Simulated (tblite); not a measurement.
```xyz
21
charge 0, multiplicity 1
C    -1.3841    0.1703    1.6766
C    -0.7830    0.0418    0.2739
C    -1.4977    0.9795   -0.7039
C    -0.9249   -1.4264   -0.1790
F    -0.8651   -1.5673   -1.5466
O     0.5841    0.3941    0.4505
C     1.4186    0.3821   -0.6869
C     2.8460    0.1420   -0.2201
Cl    3.0487   -1.5352    0.3384
H    -2.4541   -0.0127    1.6567
H    -0.9081   -0.5385    2.3482
H    -1.1990    1.1727    2.0510
H    -1.1021    0.8671   -1.7103
H    -2.5592    0.7487   -0.7246
H    -1.3631    2.0096   -0.3836
H    -0.1146   -2.0303    0.2408
H    -1.8940   -1.8299    0.1259
H     1.1292   -0.3957   -1.3996
H     1.3825    1.3575   -1.1982
H     3.0795    0.7886    0.6249
H     3.5515    0.2990   -1.0347
```

Work out the structure from the coordinates.

It has 21 atoms: 6 carbon, 12 hydrogen, 1 chlorine, 1 fluorine and 1 oxygen (C₆H₁₂ClFO). As SMILES it reads `CC(C)(CF)OCCCl`. It has no ring. Among its groups: ether, C–F bond, C–Cl bond. This geometry has C1 symmetry. Coordination: 6 C tetrahedral; 1 O bent.

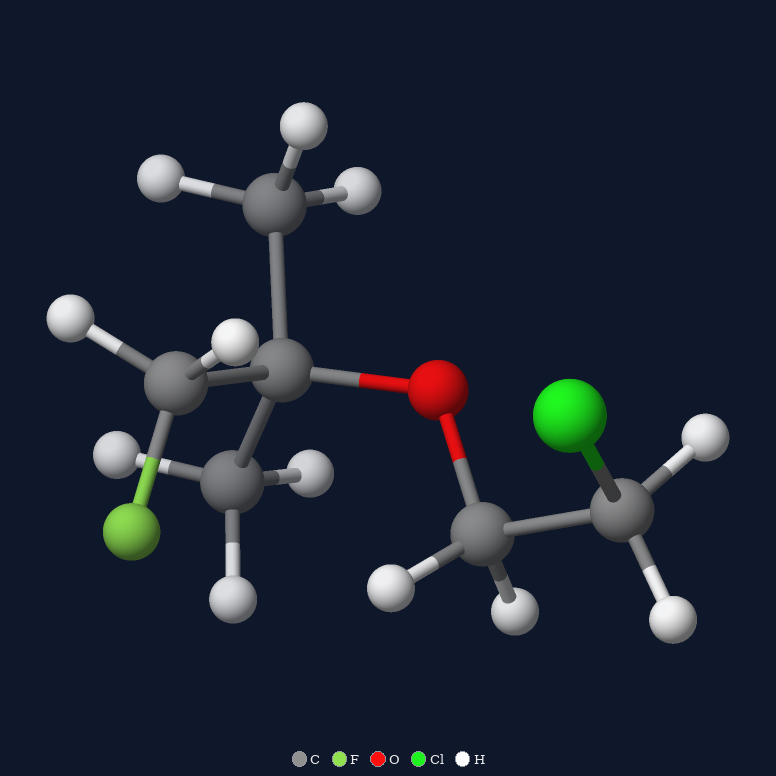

Figure made from data computed with tblite.

Run time: the GFN2-xTB harmonic vibrations run behind this (21 atoms in its input) took 0.89 s of wall time on one thread of Arm Neoverse V1, with a peak memory of 0.18 GiB. The host was shared, so the time is rough.
